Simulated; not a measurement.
# NiSn3: magnetic states

The task, for NiSn3: relax the cell, then find which magnetic order is lowest, then follow the energy without spin against volume.

Program: an electronic-structure code. Level of theory: DFT PBEsol, scalar-relativistic, plane waves, PAW. These are calculated values, not measurements.

## Step 1: The starting structure

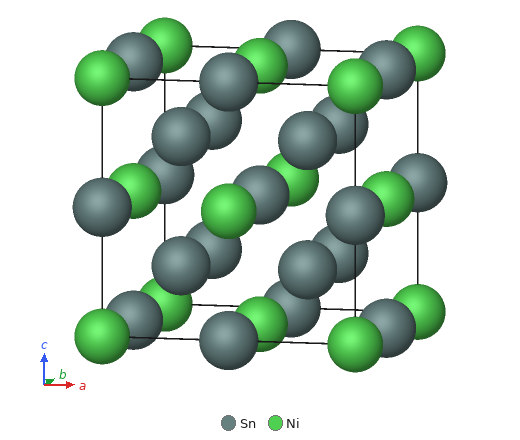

The starting structure, seen slightly off an axis (tin teal, nickel green). Atoms on the faces are drawn again on the opposite ones. The cell drawn here is the conventional one.

As a file:

```cif
data_structure
_symmetry_space_group_name_H-M 'P 1'
_symmetry_Int_Tables_number 1
_cell_length_a 4.7741
_cell_length_b 4.7741
_cell_length_c 4.7741
_cell_angle_alpha 60.000
_cell_angle_beta 60.000
_cell_angle_gamma 60.000
_cell_volume 76.94
loop_
_atom_site_label
_atom_site_type_symbol
_atom_site_fract_x
_atom_site_fract_y
_atom_site_fract_z
_atom_site_occupancy
Sn1 Sn 0.25000 0.25000 0.25000 1
Sn2 Sn 0.75000 0.75000 0.75000 1
Sn3 Sn 0.50000 0.50000 0.50000 1
Ni1 Ni 0.00000 0.00000 0.00000 1
```

This is a hypothetical structure, made by putting the elements on a prototype's sites.

## Step 2: A first look at the start

input.yaml

```yaml
crystal:
  lattice:
    - [0.0, 3.3758226962, 3.3758226962]
    - [3.3758226962, 0.0, 3.3758226962]
    - [3.3758226962, 3.3758226962, 0.0]
  atoms:
    - { symbol: Sn, position: [0.25, 0.25, 0.25] }
    - { symbol: Sn, position: [0.75, 0.75, 0.75] }
    - { symbol: Sn, position: [0.5, 0.5, 0.5] }
    - { symbol: Ni, position: [0.0, 0.0, 0.0], spin: 1.0 }
basis:
  ecutwfc: 420
kpoints:
  mp_grid: { grid: [6, 6, 6] }
hamiltonian:
  xc: pbesol
scf:
  occupations: { method: gaussian, width: 0.1 }
  lower_state_search: "off"
output:
  forces: true
  stress: true
  eigenvalues: true
  populations: true
magnetization:
  spin_polarized: true
```

The run is started by

```sh
> dft run input.yaml --threads 1 --pin off --max-ram 2560MiB --backend cpu --events-out ev --progress --plain --runs-dir out
```

The log of the run, cut to the lines that bear on the results:

```text
Warning: RAYON_NUM_THREADS=1 ignored (pool sized by the plan → 1); use --threads N
[...]
Pseudopotentials: kind: paw
Pseudopotential: Sn, paw, valence charge 14, recommended cutoff 420 eV (normal), Sn.paw
Pseudopotential: Ni, paw, valence charge 18, recommended cutoff 420 eV (normal), Ni.paw
Functional definition: PBEsol
[...]
Crystal: 4 atoms, lattice volume = 76.943 Å³
Basis set: ecut = 420 eV, 1459 PW (Γ), exchange–correlation on 64×64×64 points (8 copies of the dense FFT grid, shifted against one another)
Bands: 37, of which v1, the nominal top of the filled ones, is band 30 counted from 1 (29 counted from 0)
Symmetry: 48 space group operations
Space group: Fm-3m (ITA 225), of the structure as read, at distance tolerance 4.3e-5 Å
Magnetic group: BNS 225.116 (UNI 1618), of the structure as read, at distance tolerance 4.3e-5 Å
k-points: 16 of 216
[...]
WARN: the starting moments were not kept: the SCF closed with an absolute magnetisation of 5.7e-6 μB, where they sum to 1 μB in size (1 site). That is at most 0.1 of that sum. Measured as dr2_m measures the in/out step, that magnetisation stands 7.2e-12 eV from none, at or under the [...]
Free energy (F): -23652.995055 eV
[...]
E sigma→0 (E₀):  -23652.991402 eV
Entropy (-TS):   -0.007307 eV (-1.827 meV/atom)
Fermi energy:    14.744299 eV
[...]
--- Forces (eV/Å), atoms counted from 1 ---
  atom   1  Sn     0.00000000     0.00000000    -0.00000000
  atom   2  Sn     0.00000000     0.00000000    -0.00000000
  atom   3  Sn     0.00000000    -0.00000000     0.00000000
  atom   4  Ni    -0.00000000     0.00000000     0.00000000
[...]
--- Stress (GPa, compression-positive) ---
       10.993306       0.000000      -0.000000
        0.000000      10.993306      -0.000000
       -0.000000      -0.000000      10.993306
  P = ⅓ Tr σ = 10.9933 GPa (109.933 kbar)
--- Band table (eV; the first three rows and the last of 32) ---
[...]
--- Löwdin populations: 4 sites ---
  site symbol       q [e]    m [muB]
     0     Sn     14.0429     0.0000
     1     Sn     14.0429     0.0000
     2     Sn     13.9755     0.0000
     3     Ni     17.6160     0.0000
  spilling = 0.005378 (of n_electrons = 60.000000)
```

It took 13 s on 1 thread of Arm Neoverse V1, shared host; peak memory 0.4 GiB.

By site:

```csv
atom,Löwdin electrons
Sn1,14.04
Sn2,14.04
Sn3,13.98
Ni4,17.62
```

The Löwdin counts miss 0.32 of the 60 electrons, which the atomic orbitals do not span, so they are no charges.

The probe gives pressure 11.0 GPa, largest force 0.00 eV/Å, gap on this mesh none (metal). With stress or forces this large, a rough relaxation on a coarse mesh goes ahead of the careful one.

## Step 3: Coarse relaxation

Edit input.yaml of step 2 so:

```diff
@@ -9,3 +9,3 @@
     - { symbol: Sn, position: [0.5, 0.5, 0.5] }
-    - { symbol: Ni, position: [0.0, 0.0, 0.0], spin: 1.0 }
+    - { symbol: Ni, position: [0.0, 0.0, 0.0] }
 basis:
@@ -18,3 +18,2 @@
   occupations: { method: gaussian, width: 0.1 }
-  lower_state_search: "off"
 output:
@@ -23,4 +22,6 @@
   eigenvalues: true
-  populations: true
-magnetization:
-  spin_polarized: true
+relax:
+  adjacent_minimum: "off"
+  f_tol: 0.05
+  max_steps: 80
+  cell: { stress_tol: 0.5 }
```

The run is started by

```sh
> dft run input.yaml --threads 1 --pin off --max-ram 2560MiB --backend cpu --events-out ev --progress --plain --runs-dir out
```

The log of the run:

```text
Warning: RAYON_NUM_THREADS=1 ignored (pool sized by the plan → 1); use --threads N
Engine: dft, aarch64-unknown-linux-gnu
Pseudopotentials: kind: paw
Pseudopotential: Sn, paw, valence charge 14, recommended cutoff 420 eV (normal), Sn.paw
Pseudopotential: Ni, paw, valence charge 18, recommended cutoff 420 eV (normal), Ni.paw
Functional definition: PBEsol
  exchange = pbesol_x
  correlation = pbesol_c
Crystal: 4 atoms, lattice volume = 76.943 Å³
Basis set: ecut = 420 eV, 1459 PW (Γ), exchange–correlation on 64×64×64 points (8 copies of the dense FFT grid, shifted against one another)
Bands: 36, of which v1, the nominal top of the filled ones, is band 30 counted from 1 (29 counted from 0)
Symmetry: 48 space group operations
Space group: Fm-3m (ITA 225), of the structure as read, at distance tolerance 4.3e-5 Å
k-points: 16 of 216
Non-local potential: Sn, projectors of the file, l = 0: 2, l = 1: 2, l = 2: 2, l = 3: 2
Non-local potential: Ni, projectors of the file, l = 0: 3, l = 1: 2, l = 2: 3, l = 3: 1
PAW form: soft (Blöchl's): semilocal exchange-correlation on the pseudo side does not see the compensation charge
PAW frozen core: Sn, regenerated for the run's functional, and the local potential with it (the file was generated under x = pbe(κ = 0.804, μ = 0.2195149727645171), c = pbe(β = 0.06672455060314922))
PAW frozen core: Ni, regenerated for the run's functional, and the local potential with it (the file was generated under x = pbe(κ = 0.804, μ = 0.2195149727645171), c = pbe(β = 0.06672455060314922))
PAW one-centre angular grid: Sn, 590 points (default); XC on 64 Gauss nodes
PAW one-centre angular grid: Ni, 590 points (default); XC on 64 Gauss nodes
Initial density: superposition of atomic densities (neutral atoms: chi_scale 0, normalization atom), corrected by the library's trained network
Initial wavefunctions: pseudopotential atomic-orbital guess
Functional: x = pbesol(κ = 0.804, μ = 0.12345679012345678), c = pbesol(β = 0.046)
SCF iter   1: F=—  HF=-23653.001406 eV  |F-HF|=—  |Δ(HF+E_count)|=         —  Δρ=1.15e-2  dr2=6.15e-2  ethr=1.77e-3  ⟨swp⟩=6.5  Hψ=2374  notcnv=0
preconditioner: auto → Kerker (q_TF=auto, 2.618 Å⁻¹)  [metal: Δε(μ)=0.161 eV  Ē_g=17.105 eV  σ=0.100 eV  W_gap=0.50  n_scr=14 (ndim 8)  ℏωp=30.5 eV  f_vac=0.000  D(μ)=1.55/eV (n_scr^D=14)]
SCF iter   2: F=—  HF=-23652.995749 eV  |F-HF|=—  |Δ(HF+E_count)|=   5.66e-3  Δρ=3.88e-3  dr2=6.86e-3  ethr=1.02e-4  ⟨swp⟩=1.7  Hψ=727  notcnv=0  defer=3
SCF iter   3: F=—  HF=-23652.995094 eV  |F-HF|=—  |Δ(HF+E_count)|=   6.55e-4  Δρ=7.00e-4  dr2=2.48e-4  ethr=1.14e-5  ⟨swp⟩=2.4  Hψ=836  notcnv=0  defer=3
SCF iter   4: F=—  HF=-23652.995054 eV  |F-HF|=—  |Δ(HF+E_count)|=   4.01e-5  Δρ=1.18e-4  dr2=1.04e-5  ethr=4.13e-7  ⟨swp⟩=2.0  Hψ=747  notcnv=0  defer=3
SCF iter   5: F=—  HF=-23652.995056 eV  |F-HF|=—  |Δ(HF+E_count)|=   1.92e-6  Δρ=6.94e-5  dr2=4.03e-6  ethr=1.73e-8  ⟨swp⟩=2.1  Hψ=968  notcnv=0  defer=3
SCF iter   6: F=—  HF=-23652.995055 eV  |F-HF|=—  |Δ(HF+E_count)|=   5.34e-7  Δρ=1.07e-5  dr2=1.59e-7  ethr=6.71e-9  ⟨swp⟩=2.2  Hψ=916  notcnv=0  defer=3
SCF iter   7: F=-23652.995055 eV  HF=-23652.995055 eV  |F-HF|=1.37e-8  |Δ(HF+E_count)|=   3.36e-8  Δρ=3.90e-6  dr2=1.75e-8  ethr=1.67e-10  ⟨swp⟩=8.0  Hψ=2679  notcnv=0
SCF 1 converged in 7 iterations: F = -23652.995055 eV  dr2 = 1.75e-8
relax step   1: F+E_penalty+E_count = -23652.99505541 eV  Δ(F+E_penalty+E_count) = +0.000e0 eV  max|allowed force component| = 2.313e-17 eV/Å  Δτ_max = 0.0000 Å  P = +10.993 GPa  Ω = 76.943 Å³  (7 SCF iters, dr2 threshold 1.00e-7 eV, accepted)
Crystal: 4 atoms, lattice volume = 88.753 Å³
Basis set: ecut = 420 eV, 1807 PW (Γ), exchange–correlation on 64×64×64 points (8 copies of the dense FFT grid, shifted against one another)
Initial density: handed on by an earlier stage of this run
Initial wavefunctions: those handed on with the density
iter 1 solved again at ethr=1.34e-3 eV; its pass at ethr=3.10e-3 eV (dr2=8.06e-1 eV) is discarded
SCF iter   1: F=—  HF=-23653.307046 eV  |F-HF|=—  |Δ(HF+E_count)|=         —  Δρ=2.72e-2  dr2=8.10e-1  ethr=1.34e-3  ⟨swp⟩=1.0  Hψ=3522  notcnv=0
preconditioner: auto → Resta (q_TF=auto, 2.556 Å⁻¹)  ε∞=3.9  [insulator: Δε(μ)=0.163 eV  Ē_g=16.622 eV  σ=0.100 eV  W_gap=0.52  n_scr=26 (ndim 8)  ℏωp=28.4 eV  f_vac=0.000  D(μ)=1.73/eV (n_scr^D=14)  ε∞_Penn≈3.9]
SCF iter   2: F=—  HF=-23653.265186 eV  |F-HF|=—  |Δ(HF+E_count)|=   4.19e-2  Δρ=1.29e-2  dr2=2.09e-1  ethr=1.34e-3  ⟨swp⟩=1.0  Hψ=576  notcnv=0
SCF iter   3: F=—  HF=-23653.247128 eV  |F-HF|=—  |Δ(HF+E_count)|=   1.81e-2  Δρ=2.70e-3  dr2=6.09e-3  ethr=3.48e-4  ⟨swp⟩=1.0  Hψ=576  notcnv=0
SCF iter   4: F=—  HF=-23653.246739 eV  |F-HF|=—  |Δ(HF+E_count)|=   3.88e-4  Δρ=3.06e-4  dr2=4.19e-5  ethr=1.01e-5  ⟨swp⟩=2.0  Hψ=1035  notcnv=0
SCF iter   5: F=—  HF=-23653.246744 eV  |F-HF|=—  |Δ(HF+E_count)|=   4.71e-6  Δρ=5.59e-5  dr2=1.76e-6  ethr=6.98e-8  ⟨swp⟩=2.1  Hψ=1025  notcnv=0
SCF iter   6: F=-23653.246745 eV  HF=-23653.246745 eV  |F-HF|=1.69e-7  |Δ(HF+E_count)|=   1.20e-6  Δρ=1.22e-5  dr2=1.71e-7  ethr=6.67e-10  ⟨swp⟩=8.4  Hψ=2887  notcnv=0
SCF 2 converged in 6 iterations: F = -23653.246745 eV  dr2 = 1.71e-7
relax step   2: F+E_penalty+E_count = -23653.24674521 eV  Δ(F+E_penalty+E_count) = -2.517e-1 eV  max|allowed force component| = 1.272e-16 eV/Å  Δτ_max = 0.0000 Å  P = -2.310 GPa  Ω = 88.753 Å³  energy of the carried Pulay correction = -4.448e-3 eV  (6 SCF iters, dr2 threshold 4.00e-7 eV, accepted)
Crystal: 4 atoms, lattice volume = 86.450 Å³
Basis set: ecut = 420 eV, 1687 PW (Γ), exchange–correlation on 64×64×64 points (8 copies of the dense FFT grid, shifted against one another)
iter 1 solved again at ethr=3.53e-5 eV; its pass at ethr=3.10e-3 eV (dr2=2.12e-2 eV) is discarded
SCF iter   1: F=—  HF=-23653.269591 eV  |F-HF|=—  |Δ(HF+E_count)|=         —  Δρ=4.47e-3  dr2=2.13e-2  ethr=3.53e-5  ⟨swp⟩=1.0  Hψ=3099  notcnv=0
preconditioner: auto → Resta (q_TF=auto, 2.567 Å⁻¹)  ε∞=4.0  [insulator: Δε(μ)=0.197 eV  Ē_g=16.641 eV  σ=0.100 eV  W_gap=0.51  n_scr=26 (ndim 8)  ℏωp=28.8 eV  f_vac=0.000  D(μ)=1.39/eV (n_scr^D=8)  ε∞_Penn≈4.0]
SCF iter   2: F=—  HF=-23653.268290 eV  |F-HF|=—  |Δ(HF+E_count)|=   1.30e-3  Δρ=1.81e-3  dr2=4.50e-3  ethr=3.53e-5  ⟨swp⟩=1.0  Hψ=576  notcnv=0
SCF iter   3: F=—  HF=-23653.267844 eV  |F-HF|=—  |Δ(HF+E_count)|=   4.46e-4  Δρ=3.54e-4  dr2=1.05e-4  ethr=7.51e-6  ⟨swp⟩=1.4  Hψ=583  notcnv=0
SCF iter   4: F=—  HF=-23653.267831 eV  |F-HF|=—  |Δ(HF+E_count)|=   1.22e-5  Δρ=1.29e-4  dr2=1.03e-5  ethr=1.75e-7  ⟨swp⟩=2.1  Hψ=948  notcnv=0
iter 5 did not close the SCF: its close was put off for the readings that it lacked (scf_convergence_deferred on its scf_iter line)
SCF iter   5: F=-23653.267831 eV  HF=-23653.267831 eV  |F-HF|=4.85e-8  |Δ(HF+E_count)|=   6.08e-7  Δρ=1.06e-5  dr2=7.23e-8  ethr=1.71e-8  ⟨swp⟩=1.9  Hψ=753  notcnv=0
SCF iter   6: F=-23653.267831 eV  HF=-23653.267831 eV  |F-HF|=7.26e-9  |Δ(HF+E_count)|=   2.24e-8  Δρ=2.79e-6  dr2=1.01e-8  ethr=1.20e-10  ⟨swp⟩=3.6  Hψ=2481  notcnv=0
SCF 3 converged in 6 iterations: F = -23653.267831 eV  dr2 = 1.01e-8
relax step   3: F+E_penalty+E_count = -23653.26783085 eV  Δ(F+E_penalty+E_count) = -2.109e-2 eV  max|allowed force component| = 1.793e-16 eV/Å  Δτ_max = 0.0000 Å  P = -0.464 GPa  Ω = 86.450 Å³  energy of the carried Pulay correction = -3.631e-3 eV  (6 SCF iters, dr2 threshold 4.00e-7 eV, accepted)
Basis set: ecut = 420 eV, 1687 PW (Γ), exchange–correlation on 72×72×72 points (8 copies of the dense FFT grid, shifted against one another)
Initial wavefunctions: pseudopotential atomic-orbital guess (no wavefunctions were taken with the density)
iter 1 solved again at ethr=1.06e-7 eV; its pass at ethr=3.10e-3 eV (dr2=6.35e-5 eV) is discarded
SCF iter   1: F=—  HF=-23653.270729 eV  |F-HF|=—  |Δ(HF+E_count)|=         —  Δρ=7.61e-4  dr2=1.44e-5  ethr=1.06e-7  ⟨swp⟩=3.2  Hψ=3870  notcnv=0
preconditioner: auto → Resta (q_TF=auto, 2.567 Å⁻¹)  ε∞=4.0  [insulator: Δε(μ)=0.192 eV  Ē_g=16.651 eV  σ=0.100 eV  W_gap=0.51  n_scr=26 (ndim 8)  ℏωp=28.8 eV  f_vac=0.000  D(μ)=1.42/eV (n_scr^D=8)  ε∞_Penn≈4.0]
SCF iter   2: F=—  HF=-23653.270954 eV  |F-HF|=—  |Δ(HF+E_count)|=   2.25e-4  Δρ=3.90e-4  dr2=5.70e-6  ethr=2.39e-8  ⟨swp⟩=2.0  Hψ=975  notcnv=0
SCF iter   3: F=—  HF=-23653.271030 eV  |F-HF|=—  |Δ(HF+E_count)|=   7.59e-5  Δρ=2.37e-5  dr2=1.93e-7  ethr=9.50e-9  ⟨swp⟩=1.0  Hψ=576  notcnv=0
SCF iter   4: F=—  HF=-23653.271030 eV  |F-HF|=—  |Δ(HF+E_count)|=   9.78e-8  Δρ=5.30e-6  dr2=1.24e-8  ethr=3.22e-10  ⟨swp⟩=2.0  Hψ=667  notcnv=0
iter 5 did not close the SCF: its close was put off for the readings that it lacked (scf_convergence_deferred on its scf_iter line)
SCF iter   5: F=-23653.271030 eV  HF=-23653.271030 eV  |F-HF|=3.06e-9  |Δ(HF+E_count)|=   7.55e-9  Δρ=2.39e-6  dr2=3.22e-9  ethr=2.07e-11  ⟨swp⟩=2.2  Hψ=896  notcnv=0
SCF iter   6: F=-23653.271030 eV  HF=-23653.271030 eV  |F-HF|=2.55e-11  |Δ(HF+E_count)|=  1.93e-10  Δρ=2.76e-7  dr2=2.31e-11  ethr=5.36e-12  ⟨swp⟩=2.9  Hψ=2087  notcnv=0
SCF 4 converged in 6 iterations: F = -23653.271030 eV  dr2 = 2.31e-11
relax step   4: F+E_penalty+E_count = -23653.27102984 eV  Δ(F+E_penalty+E_count) = -3.199e-3 eV  max|allowed force component| = 1.700e-16 eV/Å  Δτ_max = 0.0000 Å  P = -0.466 GPa  Ω = 86.450 Å³  stress off target by 4.66e-1 GPa  SCF on the basis re-selected at this cell (its energy is not comparable with the rows above)  (6 SCF iters)
basis re-selected at this cell: Δ(F+E_penalty+E_count) = -3.199e-3 eV, ΔP = -0.002 GPa vs the last step (what re-selecting the basis moved, of the pressure what is left beyond the Pulay correction that the steps carried, after the strain that the cell walked since its last selection, with what the two solves' SCF thresholds leave and, on support functions, any second-order correction that the steps lacked; it is no measure of the basis error at this ecutwfc). The dense FFT grid was sized anew with the basis: this SCF ran on 36×36×36 points, the steps before it on 32×32×32, so part of this shift can come from that change (see relax.cell in the input reference). This SCF's stress stands 4.66e-1 GPa from its target on what of the cell is left free (relax.cell.stress_tol is 5.00e-1 GPa) and its largest allowed force component is 1.70e-16 eV/Å (relax.f_tol is 5.00e-2 eV/Å): within both
SCF converged after 6 iterations
Free energy (F): -23653.271030 eV
Harris-Foulkes:  -23653.271030 eV  (|F-HF|=2.55e-11)
Internal energy: -23653.263952 eV  (E = F + TS)
E sigma→0 (E₀):  -23653.267491 eV
Entropy (-TS):   -0.007077 eV (-1.769 meV/atom)
Fermi energy:    12.604321 eV
--- Per-component energies (eV) ---
  E_band       = -541.352020
  E_kinetic    = 846.287345
  E_local      = -6600.788553  (includes V_loc(G=0)·N_el)
  E_nonlocal   = 555.068118
  E_hartree    = 3328.783356
  E_xc         = -1222.718965
  E_vxc        = -400.280483  (∫ρ·V_xc dr)
  E_paw        = -13796.191712  (= ΣΔE_a)
  E_vpaw       = -1599.206159  (= ΣTr[D̂ρ^β])
  E_aug_tail   = 0.000464  (compensation charges beyond the density's cutoff)
  E_ewald      = -6764.755812
  E_core_change = 1.051808  (= ΣΔE_core)
  E_smearing   = -0.007077  (= −TS)
  E_closure    = -0.000000  (closes the sum)
  Σ components = -23653.271030   (vs F -23653.271030, Δ=0.00e0)
--- Forces (eV/Å), atoms counted from 1 ---
  atom   1  Sn     0.00000000     0.00000000     0.00000000
  atom   2  Sn    -0.00000000    -0.00000000    -0.00000000
  atom   3  Sn     0.00000000    -0.00000000    -0.00000000
  atom   4  Ni    -0.00000000     0.00000000    -0.00000000
  max |Σ_I F_I| component: 1.39e-17 eV/Å
--- Stress (GPa, compression-positive) ---
       -0.466254      -0.000000      -0.000000
       -0.000000      -0.466254      -0.000000
       -0.000000      -0.000000      -0.466254
  P = ⅓ Tr σ = -0.4663 GPa (-4.663 kbar)
--- Band table (eV; the first three rows and the last of 16) ---
  k-point 0: bands = ["-89.5373", "-50.1074", "-50.1074", "-50.1074", "-9.0430", "-9.0430", "-9.0430", "-9.0158", "-9.0158", "-8.8123", "-8.8123", "-8.8123", "-8.7602", "-8.7602", "-8.6776", "-8.6776", "-8.6733", "-8.6733", "-8.6733", "0.9223", "8.3039", "9.9563", "10.0642", "10.0642", "10.0642", "11.4018", "11.4018", "11.5842", "11.5842", "11.5842", "13.0591", "13.0591", "13.0591", "14.2697", "14.2697", "14.2697"]
  k-point 1: bands = ["-89.5373", "-50.1074", "-50.1074", "-50.1074", "-9.0509", "-9.0509", "-9.0453", "-9.0042", "-9.0042", "-8.8045", "-8.8045", "-8.7912", "-8.7597", "-8.7597", "-8.6934", "-8.6933", "-8.6933", "-8.6680", "-8.6680", "1.1823", "7.2239", "8.8548", "9.9094", "9.9094", "10.8566", "11.0652", "11.0652", "11.9024", "12.0227", "12.0227", "12.8883", "12.8883", "13.2265", "14.4366", "14.4366", "14.9828"]
  k-point 2: bands = ["-89.5373", "-50.1074", "-50.1074", "-50.1074", "-9.0660", "-9.0660", "-9.0416", "-8.9783", "-8.9783", "-8.7866", "-8.7866", "-8.7609", "-8.7609", "-8.7595", "-8.7313", "-8.7184", "-8.7184", "-8.6670", "-8.6670", "1.9479", "5.2301", "8.2769", "9.6211", "9.6211", "10.9717", "11.0881", "11.0881", "12.0240", "12.0460", "12.0460", "12.3664", "12.3664", "14.0240", "15.7566", "15.7566", "17.9670"]
  k-point 15: bands = ["-89.5373", "-50.1074", "-50.1074", "-50.1074", "-9.0809", "-9.0700", "-9.0376", "-8.9715", "-8.9430", "-8.8156", "-8.7897", "-8.7865", "-8.7665", "-8.7482", "-8.7313", "-8.7230", "-8.6987", "-8.6739", "-8.6445", "4.1987", "4.2017", "5.1833", "7.3326", "9.7185", "11.1433", "11.1715", "11.3423", "11.5976", "11.8514", "12.1124", "13.6277", "14.6840", "16.7161", "17.5077", "17.6878", "17.8956"]
--- Relaxed structure (3 steps of the walk, 3 accepted, 1 SCFs on fresh bases) ---
  F+E_penalty+E_count = -23653.27102984 eV   max|allowed force component| = 1.700e-16 eV/Å   (the final SCF, on the basis selected at the relaxed cell)
  cell:  # Å, volume = 86.4503 Å³
    - [1.7961186415956957e-33, 3.5095023439161963, 3.5095023439161963]
    - [3.5095023439161963, 4.967987732073201e-34, 3.5095023439161963]
    - [3.5095023439161963, 3.5095023439161963, 2.547686016447795e-34]
  atoms:
    - { symbol: Sn, position: [0.24999999999999997, 0.24999999999999997, 0.24999999999999997] }
    - { symbol: Sn, position: [0.7499999999999999, 0.7499999999999999, 0.7499999999999999] }
    - { symbol: Sn, position: [0.49999999999999994, 0.49999999999999994, 0.49999999999999994] }
    - { symbol: Ni, position: [-4.08194673812425e-35, 3.814521656099732e-35, 5.991064684799285e-35] }
```

Run time: 16 s. Hardware: 1 thread of Arm Neoverse V1, shared host; peak memory 0.38 GiB.

Step by step:

```csv
step,E - E(step 1) (eV/cell),largest force component (eV/Å),pressure (GPa),volume (Å³)
1,0.0000,0.0000,10.99,76.94
2,-0.2517,0.0000,-2.31,88.75
3,-0.2728,0.0000,-0.46,86.45
4,-0.2760,0.0000,-0.47,86.45
```

Step 1 is the start. Step 4 repeats the geometry before it on a plane-wave basis chosen anew for that cell, so its energy need not be comparable with the rows above.

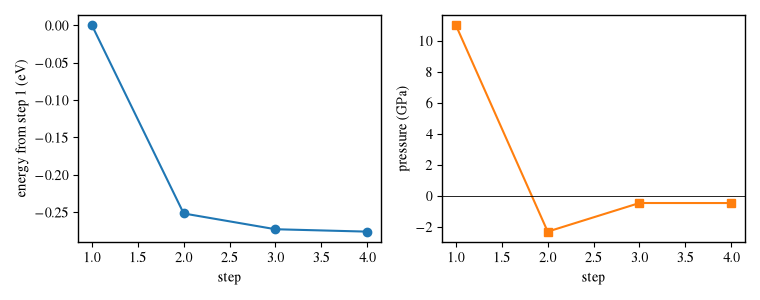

Energy and pressure along the relaxation.

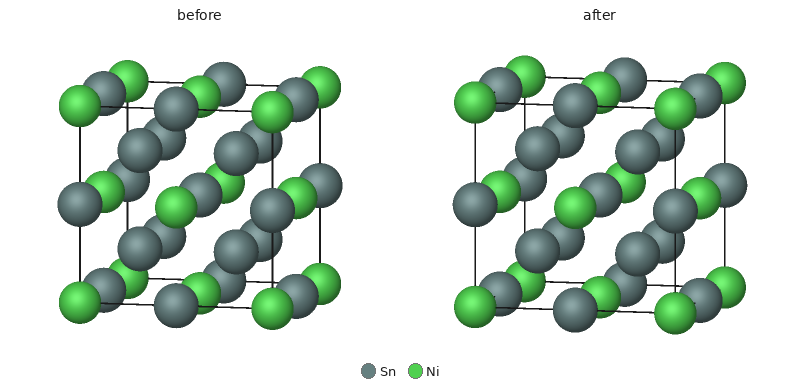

Before and after, at one scale.

Lengths and angles in the start's conventional setting:

|  | before | after | change |
| --- | --- | --- | --- |
| a (Å) | 6.752 | 7.019 | +4.0 % |
| b (Å) | 6.752 | 7.019 | +4.0 % |
| c (Å) | 6.752 | 7.019 | +4.0 % |
| volume (Å³/atom) | 19.24 | 21.61 | +12.4 % |
| shortest distance (Å) | 2.924 | 3.039 | +4.0 % |
| space group (0.01 Å) | Fm-3m | Fm-3m | same |

The run keeps the 48 symmetry operations of the start, so it could not have lowered the symmetry.

(Continued in part 2 of 3.)
